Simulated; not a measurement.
A series of calculations on BSiH$_{7}$O

### Relaxation

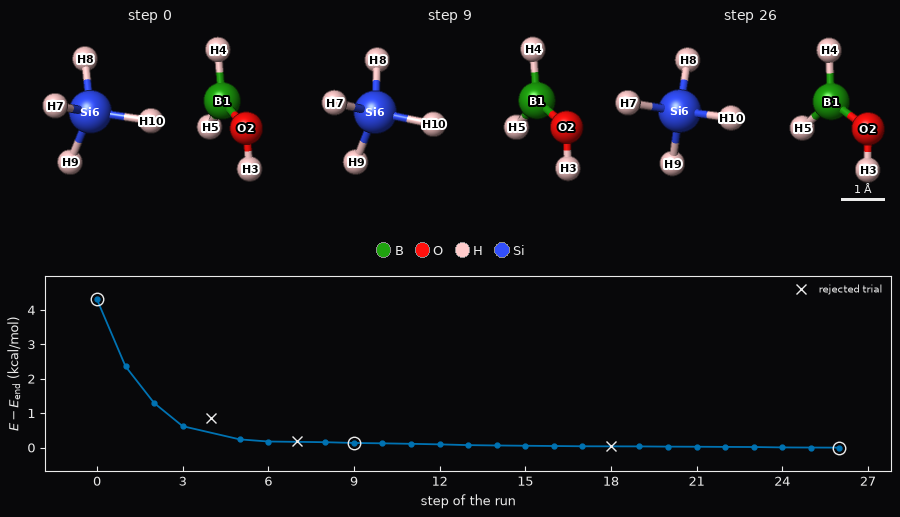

Frames of a relaxation of BSiH7O, marked on the history of the run. Style: ball-and-stick. Shown at a tilt.

The run was meant to prepare an end point of a later path (reaction) calculation, from a guessed geometry; whether the relaxed structure still is that end point isn't judged here.

Method: RKS PBE0-D4/6-31G*. Set-up: no spin polarisation; force threshold 0.03 eV/Å; at most 50 steps.

Question: What happens along the run?

Answer: Over 23 accepted moves (26 points after the start) the energy falls by 4.31 kcal/mol. The largest force component goes from 0.93 to 0.029 eV/Å. The line search rejected the trial steps at points 4, 7, 18 of the run, counted from 0. The forces were under the threshold at step 8 (counted from 0), but the run went on from there. The atom that moves furthest after the best rigid fit is H10 (0.75 Å). Largest moves by element: H 0.75 Å, O 0.59 Å, Si 0.27 Å, B 0.22 Å. Some distances before and after: B1–O2 1.380 → 1.350 Å, Si6–H10 1.474 → 1.490 Å. Cost: 61 s on 1 thread of Arm Neoverse V1 (shared host), peak memory 0.13 GiB. From step 0 to 9: O and H atoms move most (0.50 Å), energy −4.17 kcal/mol. From step 9 to 26: H9 moves most (0.39 Å), energy −0.14 kcal/mol.

### Relaxation

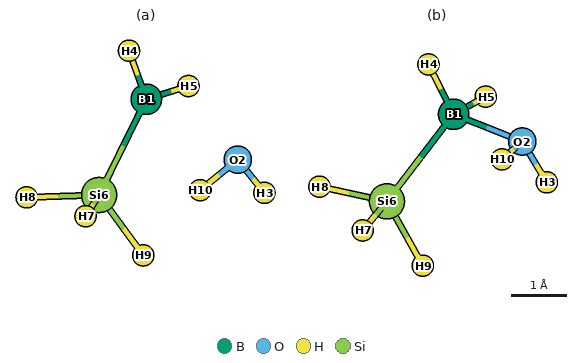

The structure of BSiH₇O before (left) and after (right) a relaxation, at one scale.

Style: ball-and-stick. Shown at a tilt.

The run was meant to prepare an end point of a later path (reaction) calculation, from a guessed geometry; whether the relaxed structure still is that end point isn't judged here.

These are results of an electronic-structure code, RKS PBE0-D4/6-31G*, not measurements. (no spin polarisation; force threshold 0.03 eV/Å; at most 50 steps)

> What changed between the two?

The energy falls by 57.6 kJ/mol in 8 accepted moves (9 points after the start). The largest force component goes from 0.7 to 0.025 eV/Å. The line search rejected the trial step at point 4 of the run, counted from 0. The atom that moves furthest after the best rigid fit is H10 (0.61 Å). By element the largest moves are H 0.61 Å, B 0.51 Å, O 0.47 Å, Si 0.13 Å. Some distances before and after: B1–O2 2.594 → 1.691 Å, B1–Si6 1.973 → 2.030 Å, O2–H10 0.984 → 0.971 Å, B1–H4 1.197 → 1.206 Å. New bonds form, among them: B1–O2 (2.59 → 1.69 Å). Among the angles between lasting bonds that change: H4–B1–Si6 120.5° → 114.8°, H5–B1–Si6 121.3° → 115.6°, H4–B1–H5 117.9° → 114.5°.

Limits of the set-up: the start holds two separate molecules, 2.2 Å apart at their closest, whose relative position is a soft coordinate.

### Path

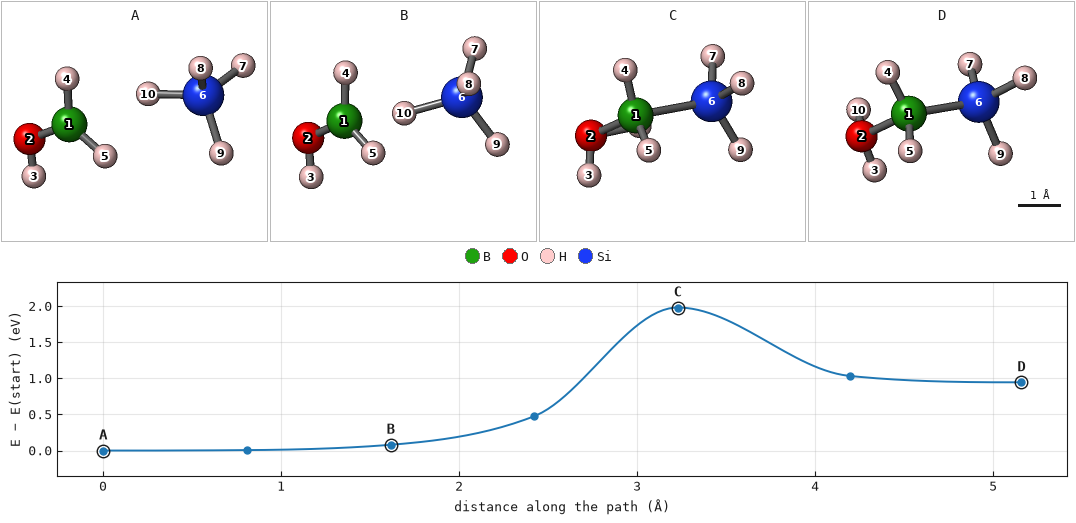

NEB run on BSiH₇O, made up at the start of BH3O and SiH₄. Images are numbered from 0 (start) to 6 (end). Frames A to D are images 0, 2, 4, 6. Style: ball-and-stick. Shown from a free direction.

Level of theory: RKS PBE0-D4/6-31G*. Run with 5 movable images; climbing image; force threshold 0.05 eV/Å; iteration limit 60; starting path through a guess of the saddle point.

Read off the barrier and say what moves.

Answer. Breaking: Si6–H10 (1.49 → 1.88 at the top → 3.03 Å). Forming: B1–Si6 (3.63 → 2.17 at the top → 2.03 Å), O2–H10 (3.31 → 1.25 at the top → 0.97 Å). The highest point, image 4, lies 1.98 eV above the start and 1.04 eV above the end; the end is at +0.94 eV relative to the start. The band converged in 25 iterations. The largest component of the band force went from 7.8 to 0.047 eV/Å. The climbing image converged on the top of the path. Its vibrational analysis gives one imaginary mode (1366i cm⁻¹), as a transition state must have.

Limits of the set-up: the start holds two separate molecules, 2.9 Å apart at their closest, whose relative position is a soft coordinate.

Cost: 4.6 min on 1 thread of Arm Neoverse V1 (shared host), peak memory 0.12 GiB.
